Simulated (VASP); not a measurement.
Run report: GePt, geometry relaxation (part 1 of 2)

System: GePt (Fm-3m, 2 atoms in the cell).
Method: Kohn-Sham DFT of a periodic cell, PBE, VASP PAW PBE potentials, recommended, no spin polarisation (VASP 6.6.1).

The structure was made by swapping elements on the sites of another compound; it need not be a known phase.

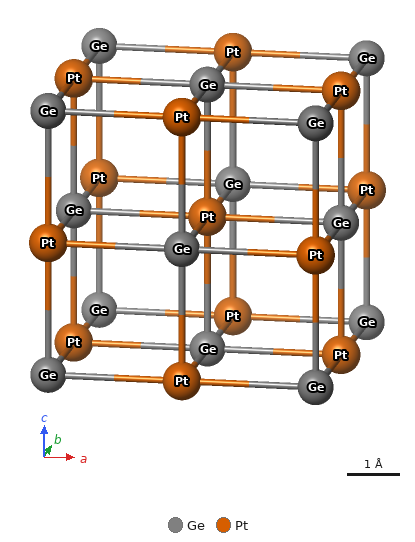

*The structure as given in the input (ball-and-stick view of the cell 4 times as large as that of the calculation, set on its symmetry axes, seen slightly off an axis).*

### INCAR
```
SYSTEM = GePt
PREC = Normal
ENCUT = 520
EDIFF = 1E-4
ISMEAR = 0
SIGMA = 0.15
LREAL = .False.
LASPH = .True.
NELM = 60
ALGO = Fast
ISIF = 3
LWAVE = .False.
LCHARG = .False.
GGA = PE
IBRION = 2
NSW = 24
EDIFFG = -0.08
KPAR = 2
```

### KPOINTS
```
Automatic mesh
0
Gamma
  7 7 7
  0 0 0
```

### POSCAR
```
GePt
1.0
    0.0000000000      2.6626599700      2.6626599700
    2.6626599700      0.0000000000      2.6626599700
    2.6626599700      2.6626599700      0.0000000000
Ge Pt
1 1
Direct
    0.0000000000      0.0000000000      0.0000000000
    0.5000000000      0.5000000000      0.5000000000
```

Launched with:
```bash
cat potpaw_PBE.64/Ge_d/POTCAR potpaw_PBE.64/Pt/POTCAR > POTCAR
mpirun -np 2 vasp_std > vasp.out
```

### OSZICAR
```
N       E                     dE             d eps       ncg     rms          rms(c)
DAV:   1     0.149868627149E+03    0.14987E+03   -0.12843E+04   688   0.350E+03
DAV:   2     0.206484770724E+01   -0.14780E+03   -0.14486E+03   704   0.543E+02
DAV:   3    -0.109935657156E+02   -0.13058E+02   -0.12935E+02   720   0.110E+02
DAV:   4    -0.112599075759E+02   -0.26634E+00   -0.26630E+00   776   0.155E+01
DAV:   5    -0.112652982371E+02   -0.53907E-02   -0.53906E-02   800   0.238E+00    0.659E+00
RMM:   6    -0.110090050633E+02    0.25629E+00   -0.98582E-01   742   0.653E+00    0.305E+00
RMM:   7    -0.109739079233E+02    0.35097E-01   -0.68937E-02   759   0.257E+00    0.184E+00
RMM:   8    -0.109669177411E+02    0.69902E-02   -0.25826E-02   753   0.136E+00    0.271E-01
RMM:   9    -0.109666479106E+02    0.26983E-03   -0.35778E-03   764   0.708E-01    0.158E-01
RMM:  10    -0.109666097183E+02    0.38192E-04   -0.86294E-04   715   0.431E-01
   1 F= -.10966610E+02 E0= -.10959815E+02  d E =-.109666E+02
       N       E                     dE             d eps       ncg     rms          rms(c)
DAV:   1    -0.165457957085E+02   -0.55791E+01   -0.82466E+01   768   0.127E+02    0.172E+01
RMM:   2    -0.117554479999E+02    0.47903E+01   -0.10491E+01   741   0.400E+01    0.547E+00
RMM:   3    -0.111576494937E+02    0.59780E+00   -0.89256E-01   767   0.115E+01    0.291E+00
RMM:   4    -0.109414470129E+02    0.21620E+00   -0.36405E-01   752   0.541E+00    0.112E+00
RMM:   5    -0.109325466377E+02    0.89004E-02   -0.62176E-02   774   0.372E+00    0.476E-01
RMM:   6    -0.109341712140E+02   -0.16246E-02   -0.14712E-02   763   0.112E+00    0.184E-01
RMM:   7    -0.109341290761E+02    0.42138E-04   -0.21889E-03   700   0.577E-01    0.448E-02
RMM:   8    -0.109341439828E+02   -0.14907E-04   -0.74284E-04   575   0.317E-01
   2 F= -.10934144E+02 E0= -.10929784E+02  d E =0.324657E-01
       N       E                     dE             d eps       ncg     rms          rms(c)
DAV:   1    -0.126834146833E+02   -0.17493E+01   -0.27951E+01   800   0.965E+01    0.803E+00
RMM:   2    -0.112920727406E+02    0.13913E+01   -0.28728E+00   737   0.190E+01    0.364E+00
RMM:   3    -0.110995494204E+02    0.19252E+00   -0.32892E-01   759   0.770E+00    0.202E+00
RMM:   4    -0.110291520916E+02    0.70397E-01   -0.16120E-01   749   0.426E+00    0.597E-01
RMM:   5    -0.110257253508E+02    0.34267E-02   -0.23981E-02   765   0.207E+00    0.229E-01
RMM:   6    -0.110262577281E+02   -0.53238E-03   -0.56816E-03   728   0.719E-01    0.113E-01
RMM:   7    -0.110262804122E+02   -0.22684E-04   -0.99260E-04   617   0.342E-01
   3 F= -.11026280E+02 E0= -.11021163E+02  d E =-.596707E-01
       N       E                     dE             d eps       ncg     rms          rms(c)
DAV:   1    -0.110367971977E+02   -0.10539E-01   -0.16878E-01   776   0.655E+00    0.647E-01
RMM:   2    -0.110278793930E+02    0.89178E-02   -0.19773E-02   743   0.157E+00    0.255E-01
RMM:   3    -0.110266636444E+02    0.12157E-02   -0.20732E-03   759   0.580E-01    0.136E-01
RMM:   4    -0.110262272824E+02    0.43636E-03   -0.97036E-04   666   0.311E-01    0.438E-02
RMM:   5    -0.110262092420E+02    0.18040E-04   -0.18952E-04   446   0.221E-01
   4 F= -.11026209E+02 E0= -.11021235E+02  d E =-.595995E-01
```

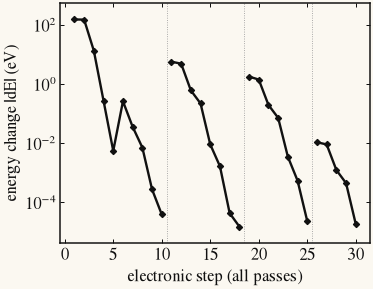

*Convergence of the self-consistent field: energy change |dE| against the electronic step. Each stretch between dotted lines is the SCF of one geometry step of a relaxation.*

The 4 ionic steps take 5 to 10 electronic steps each. The density is held fixed in the first few steps, and dE rises again when its update begins.

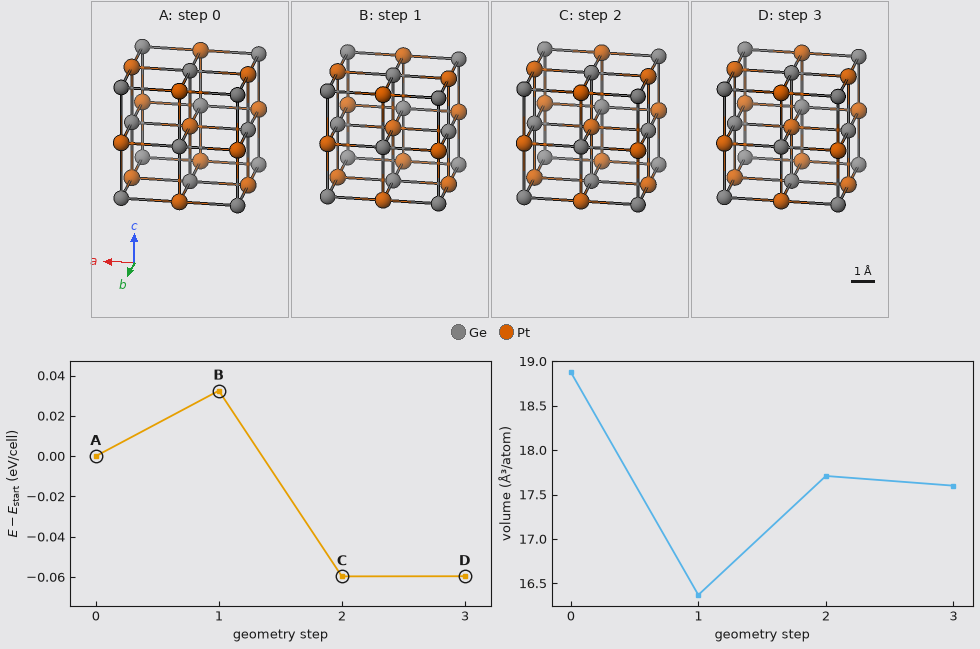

*Frames of the relaxation (ball-and-stick view of the cell 4 times as large as that of the calculation, set on its symmetry axes, seen at an oblique angle) above the curves, on which the letters mark them (steps are counted from 0).*

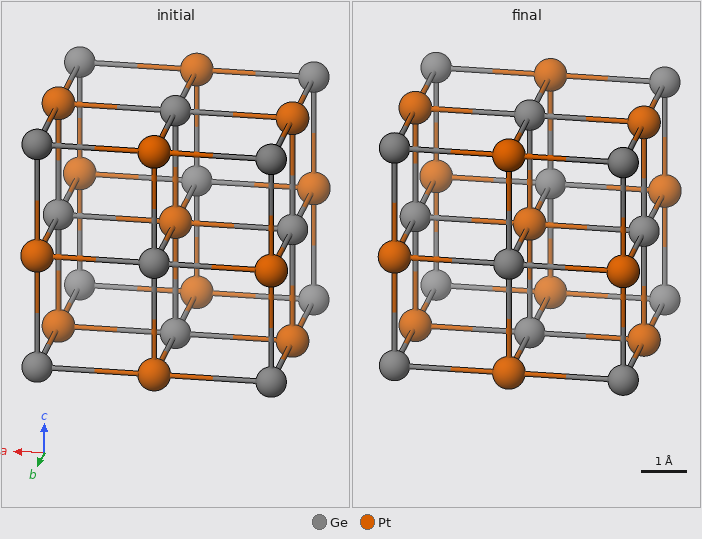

*Before (left) and after (right) the relaxation, at one scale (ball-and-stick view of the cell 4 times as large as that of the calculation, set on its symmetry axes, seen at an oblique angle).*

No atom moves by more than 0.005 Å relative to the cell. Cell: a = b = c 5.325 → 5.202 Å (−2.3 %). Volume −6.8 %. Distances before and after: Ge1–Pt2 2.663 → 2.601 Å. The space group stays Fm-3m (No. 225). Over 3 geometry steps the energy falls by 59.6 meV per cell of the calculation. All forces vanish by symmetry, so only the cell relaxes. (Atoms are counted from 1 in the order of the input.)

### Parts of OUTCAR
```
SYSTEM = GePt
   PREC = Normal
   ENCUT = 520
   EDIFF = 1E-4
   ISMEAR = 0
   LREAL = .False.
   LASPH = .True.
   NELM = 60
   ISIF = 3
   GGA = PE
   IBRION = 2
   NSW = 24
   EDIFFG = -0.08

 ion  position               nearest neighbor table
   1  0.000  0.000  0.000-   2 2.66   2 2.66   2 2.66   2 2.66   2 2.66   2 2.66
   2  0.500  0.500  0.500-   1 2.66   1 2.66   1 2.66   1 2.66   1 2.66   1 2.66

  LATTYP: Found a face centered cubic cell.
 ALAT       =     5.3253199400

  Lattice vectors:

 A1 = (   0.0000000000,   2.6626599700,   2.6626599700)
 A2 = (   2.6626599700,   0.0000000000,   2.6626599700)
 A3 = (   2.6626599700,   2.6626599700,   0.0000000000)

Analysis of symmetry for initial positions (statically):
=====================================================================
 Subroutine PRICEL returns:
 Original cell was already a primitive cell.

 Routine SETGRP: Setting up the symmetry group for a
 face centered cubic supercell.

 Subroutine GETGRP returns: Found 48 space group operations
 (whereof 48 operations were pure point group operations)
 out of a pool of 48 trial point group operations.

The static configuration has the point symmetry O_h .

Analysis of symmetry for dynamics (positions and initial velocities):
=====================================================================
 Subroutine PRICEL returns:
 Original cell was already a primitive cell.

 Routine SETGRP: Setting up the symmetry group for a
 face centered cubic supercell.

 Subroutine GETGRP returns: Found 48 space group operations
 (whereof 48 operations were pure point group operations)
 out of a pool of 48 trial point group operations.

The dynamic configuration has the point symmetry O_h .

 Subroutine INISYM returns: Found 48 space group operations
 (whereof 48 operations are pure point group operations),
 and found     1 'primitive' translations

----------------------------------------------------------------------------------------

                                     Primitive cell

  volume of cell :      37.7552

  direct lattice vectors                    reciprocal lattice vectors
     0.000000000  2.662659970  2.662659970    -0.187782145  0.187782145  0.187782145
     2.662659970  0.000000000  2.662659970     0.187782145 -0.187782145  0.187782145
     2.662659970  2.662659970  0.000000000     0.187782145  0.187782145 -0.187782145

  length of vectors
     3.765569842  3.765569842  3.765569842     0.325248216  0.325248216  0.325248216

  position of ions in fractional coordinates (direct lattice)
     0.000000000  0.000000000  0.000000000
     0.500000000  0.500000000  0.500000000

  ion indices of the primitive-cell ions
   primitive index   ion index
                 1           1
                 2           2

----------------------------------------------------------------------------------------

 KPOINTS: Automatic mesh

Automatic generation of k-mesh.
 Grid dimensions read from file:
 generate k-points for:    7    7    7

 Generating k-lattice:

  Cartesian coordinates                     Fractional coordinates (reciprocal lattice)
    -0.026826021  0.026826021  0.026826021     0.142857143  0.000000000  0.000000000
     0.026826021 -0.026826021  0.026826021     0.000000000  0.142857143  0.000000000
     0.026826021  0.026826021 -0.026826021     0.000000000  0.000000000  0.142857143

  Length of vectors
     0.046464031  0.046464031  0.046464031

  Shift w.r.t. Gamma in fractional coordinates (k-lattice)
     0.000000000  0.000000000  0.000000000

 Subroutine IBZKPT returns following result:
 ===========================================

 Found     20 irreducible k-points:

 Following reciprocal coordinates:
            Coordinates               Weight
  0.000000  0.000000  0.000000      1.000000
  0.142857  0.000000  0.000000      8.000000
  0.285714  0.000000  0.000000      8.000000
  0.428571  0.000000  0.000000      8.000000
  0.142857  0.142857  0.000000      6.000000
  0.285714  0.142857  0.000000     24.000000
  0.428571  0.142857  0.000000     24.000000
 -0.428571  0.142857  0.000000     24.000000
 -0.285714  0.142857  0.000000     24.000000
 -0.142857  0.142857  0.000000     12.000000
  0.285714  0.285714  0.000000      6.000000
  0.428571  0.285714  0.000000     24.000000
 -0.428571  0.285714  0.000000     24.000000
 -0.285714  0.285714  0.000000     12.000000
  0.428571  0.428571  0.000000      6.000000
 -0.428571  0.428571  0.000000     12.000000
  0.428571  0.285714  0.142857     24.000000
 -0.428571  0.285714  0.142857     48.000000
 -0.428571  0.428571  0.142857     24.000000
 -0.285714  0.428571  0.142857     24.000000
   k-points           NKPTS =     20   k-points in BZ     NKDIM =     20   number of bands    NBANDS=     16
   number of dos      NEDOS =    301   number of ions     NIONS =      2
   total plane-waves  NPLWV =  13824
   dimension x,y,z NGX =    24 NGY =   24 NGZ =   24
   dimension x,y,z NGXF=    48 NGYF=   48 NGZF=   48
   ions per type =               1   1
   NGX,Y,Z   is equivalent  to a cutoff of  10.60, 10.60, 10.60 a.u.
   NGXF,Y,Z  is equivalent  to a cutoff of  21.19, 21.19, 21.19 a.u.
 SYSTEM =  GePt
   PREC   = normal    normal or accurate (medium, high low for compatibility)
   ISTART =      0    job   : 0-new  1-cont  2-samecut
   ICHARG =      2    charge: 1-file 2-atom 10-const
   ISPIN  =      1    spin polarized calculation?
   LNONCOLLINEAR =      F non collinear calculations
   LSORBIT =      F    spin-orbit coupling
   LASPH  =      T    aspherical Exc in radial PAW
   ENCUT  =  520.0 eV  38.22 Ry    6.18 a.u.   7.00  7.00  7.00*2*pi/ulx,y,z
   NELM   =     60;   NELMIN=  2; NELMDL= -5     # of ELM steps
   EDIFF  = 0.1E-03   stopping-criterion for ELM
   LREAL  =      F    real-space projection
   EDIFFG = -.8E-01   stopping-criterion for IOM
   NSW    =     24    number of steps for IOM
   IBRION =      2    ionic relax: 0-MD 1-quasi-New 2-CG
   NFREE  =      1    steps in history (QN), initial steepest desc. (CG)
   ISIF   =      3    stress and relaxation
   ISYM   =      2    0-nonsym 1-usesym 2-fastsym
   POTIM  = 0.5000    time-step for ionic-motion
   TEBEG  =    0.0;   TEEND  =   0.0 temperature during run
   PSTRESS=    0.0 pullay stress
   NELECT =      24.0000    total number of electrons
   NUPDOWN=      -1.0000    fix difference up-down
   EMIN   =  10.00;   EMAX   =-10.00  energy-range for DOS
   EFERMI =   0.00;   METHOD = LEGACY
   ISMEAR =     0;   SIGMA  =   0.15  broadening in eV -4-tet -1-fermi 0-gaus
   EFERMI_NEDOS =   21; number of points for ismear=-14 and -15
   IALGO  =     68    algorithm
   IMIX   =      4    mixing-type and parameters
     AMIX     =   0.40;   BMIX     =  1.00
     AMIX_MAG =   1.60;   BMIX_MAG =  1.00
  volume/ion in A,a.u.               =      18.88       127.39
  Fermi-wavevector in a.u.,A,eV,Ry     =   1.407623  2.660021 26.958599  1.981401
  Thomas-Fermi vector in A             =   2.529863
   LORBIT       =      0    0 simple, 1 ext, 2 COOP (PROOUT), +10 PAW based schemes
   GGA     = PE    functional components
   LHFCALC =     F    Hartree Fock is set to
   AEXX    =    0.0000 exact exchange contribution
   IVDW    =     0    specifies the selected vdW correction
   LEPSILON=     F    determine dielectric tensor
   LRPA    =     F    only Hartree local field effects (RPA)
 conjugate gradient relaxation of ions
 non-spin polarized calculation
 RMM-DIIS sequential band-by-band and
 Gauss-broadening in eV      SIGMA  =   0.15
  energy-cutoff  :      520.00
  volume of cell :       37.76
 maximum number of plane-waves:      1024
   NGX = 13   NGY = 13   NGZ = 13

--------------------------------------- Ionic step        1  -------------------------------------------

 number of electron      23.9999991 magnetization

 Free energy of the ion-electron system (eV)
  ---------------------------------------------------
  ext. energy  EPLUGINS =         0.00000000
  ---------------------------------------------------
  free energy    TOTEN  =       -10.96660972 eV

  energy without entropy =      -10.95302112  energy(sigma->0) =      -10.95981542

------------------------ aborting loop because EDIFF is reached ----------------------------------------
```

Time and hardware: the PBE cell relaxation behind this (2 atoms in its input) took 18 s (wall time) on 2 MPI ranks of Intel Xeon Platinum 8488C (Sapphire Rapids). The host was shared with other jobs.
